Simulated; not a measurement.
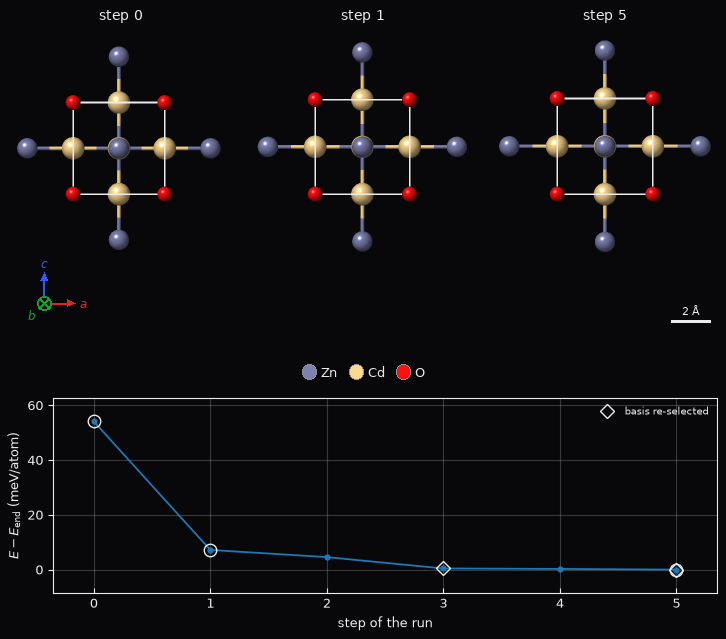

Frames of a relaxation of crystalline ZnCd₃O (a generated structure, set up in Pm-3m) (coarse preliminary run), marked on the history of the run. Style: ball-and-stick. Shown: the cell of the calculation, along the b axis.

Method: DFT PBE, scalar-relativistic, plane waves, PAW. Settings: plane-wave cutoff 420 eV; k-point mesh 4 × 4 × 4; occupations gaussian; smearing width 0.1 eV; collinear spin; cell and atoms relaxed; force threshold 0.04 eV/Å; at most 70 steps.

**What happens along the run?**

No atom moves by more than 0.005 Å relative to the cell. The drawn cell changes as follows: a = b = c 4.802 → 5.017 Å (+4.5 %); the volume changes by +14.0 %. Near-neighbour distances that change, for instance: Cd–Zn 2.401 → 2.508 Å. The space group stays Pm-3m (No. 221). After 3 accepted moves (5 points after the start) the energy has fallen by 54.1 meV per atom. All forces vanish by symmetry, so only the cell relaxes. Pressure: 6.32 GPa at the start and 0.06 GPa at the end. At 2 points the geometry stayed and the basis and grid were re-selected for the new cell (energy shift of 4.1 meV per atom at most each time). The run took 69 s on 1 thread of Intel(R) Xeon(R) Processor @ 2.70GHz (shared host), peak memory 0.49 GiB. Energy changes below include the shifts from bases selected anew. From step 0 to 1: volume +9.8 %, energy −46.9 meV per atom. From step 1 to 5: volume +3.9 %, energy −7.2 meV per atom.

| step | E − E(0), meV/atom | pressure, GPa | volume, Å³/atom | note |
| --- | --- | --- | --- | --- |
| 0 | 0.00 | 6.32 | 22.146 |  |
| 1 | -46.91 | 1.34 | 24.315 |  |
| 2 | -49.54 | 0.26 | 24.974 |  |
| 3 | -53.68 | 0.44 | 24.974 | same geometry, new basis |
| 4 | -53.84 | 0.05 | 25.252 |  |
| 5 | -54.10 | 0.06 | 25.252 | same geometry, new basis |
